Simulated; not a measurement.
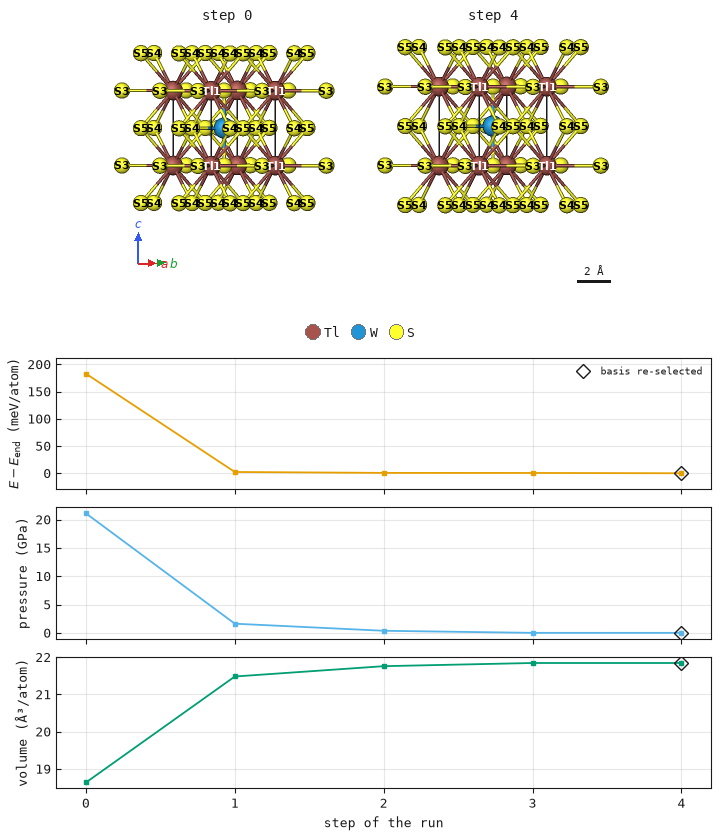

First and last geometry of a relaxation of crystalline TlWS₃ (built on the BaTiO3 type) (coarse preliminary run), with the history of the run. Style: ball-and-stick. Shown: the cell of the calculation, from a free direction.

Case: BaTiO3 type (P4/mmm, No. 123).

Computed with DFT PBE, scalar-relativistic, plane waves, PAW. (plane-wave cutoff 420 eV; k-point mesh 4 × 4 × 4; occupations gaussian; smearing width 0.1 eV; no spin polarisation; cell and atoms relaxed; force threshold 0.04 eV/Å; at most 70 steps)

### What do the curves and the structures tell?

It converged. The atoms keep their places relative to the cell (all moves are under 0.005 Å). The drawn cell changes as follows: a = b 4.527 → 4.775 Å (+5.5 %), c 4.547 → 4.789 Å (+5.3 %); the volume changes by +17.2 %. Among the contacts that change: S–Tl 3.201 → 3.377 Å, S–W 2.263 → 2.388 Å. The space group, which depends on the tolerance, stays P4/mmm (No. 123). The energy falls by 183 meV per atom in 3 accepted moves (4 points after the start). All forces vanish by symmetry, so only the cell relaxes. The pressure goes from 21.09 to 0.01 GPa. The SCF was repeated once at an unchanged geometry on a basis and grid sized afresh for the cell, which shifted the energy by 0.6 meV per atom at most.

Time and hardware: the PBE cell relaxation behind this (5 atoms in its input) needed 26 s of wall time on one thread of Arm Neoverse N1, with a peak memory of 0.38 GiB. The command was `dft run input.yaml --threads 1 --pin off --max-ram 2560MiB --backend cpu --events-out ev --progress --plain --runs-dir out`. The host was shared with other jobs. The program was a development build.
